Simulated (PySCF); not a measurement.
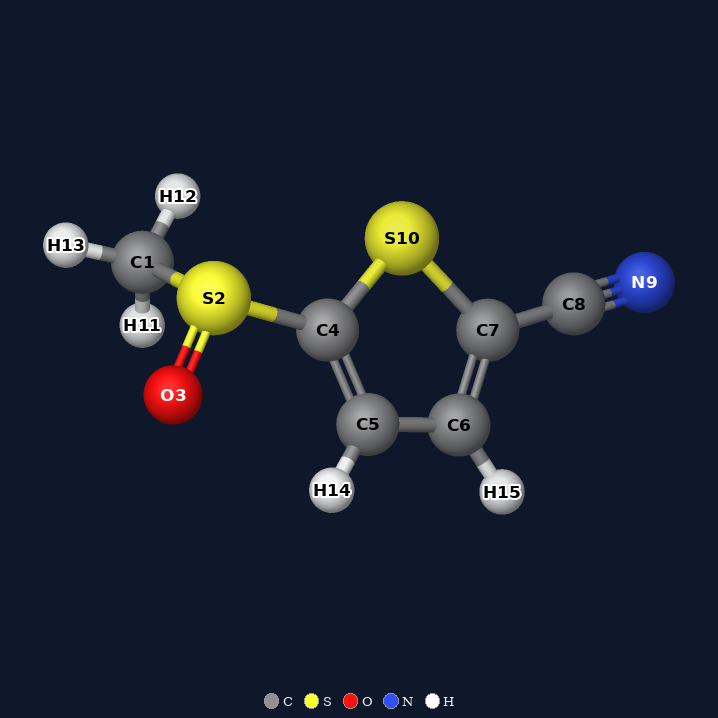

The computed structure is the end point of a GFN2-xTB optimisation. No frequency run is at hand to confirm it as a minimum. Electric field gradients from the ground-state density, PBE0/pcSseg-1 (PySCF 2.14.0), non-relativistic apart from any core potentials.

Give the largest field-gradient component, the quadrupole coupling constant and the asymmetry for 33S at S2 (Q = −67.81 mb), 17O at O3 (Q = −25.6 mb), 14N at N9 (Q = 20.44 mb), 33S at S10 (Q = −67.81 mb), 2H at H11 (Q = 2.86 mb), 2H at H12 (Q = 2.86 mb).

| atom | V_zz (a.u.) | e²qQ/h (MHz) | η |
| --- | --- | --- | --- |
| S2 | −2.131 | 34.0 | 0.22 |
| O3 | 1.694 | −10.19 | 0.41 |
| N9 | −0.968 | −4.65 | 0.24 |
| S10 | 1.982 | −31.6 | 0.67 |
| H11 | 0.315 | 0.212 | 0.03 |
| H12 | 0.317 | 0.213 | 0.05 |

The PBE0/pcSseg-1 NMR shielding run behind this (15 atoms in its input) needed 1.9 min on one thread of Intel Xeon at 2.5 GHz, with a peak memory of 0.93 GiB. The host was shared with other jobs, which can slow a run.
